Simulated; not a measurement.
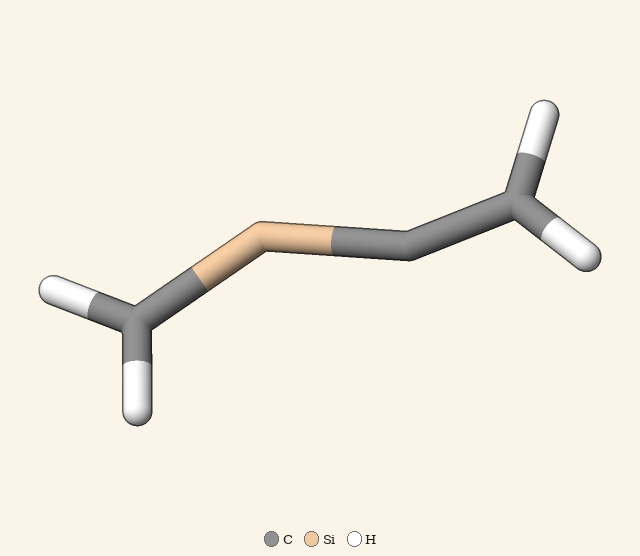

The computed structure is the end point of a PBE0-D4/def2-TZVP optimisation. No frequency run is at hand to confirm it as a minimum. Method: RKS PBE0-D4/def2-TZVPP.

What does the calculation give?

The species is C3H4Si (`C=C=[Si]=C`).
- HOMO energy (Kohn–Sham orbital): −6.49 eV
- LUMO energy (Kohn–Sham orbital): −2.48 eV
- HOMO–LUMO gap: 4.01 eV
- dispersion correction: −12.6 kJ/mol

The PBE0-D4/def2-TZVPP run behind this (8 atoms in its input) needed 2.6 s (wall time) on 2 threads of Arm Neoverse V2. The host was shared, and the program was a development build.
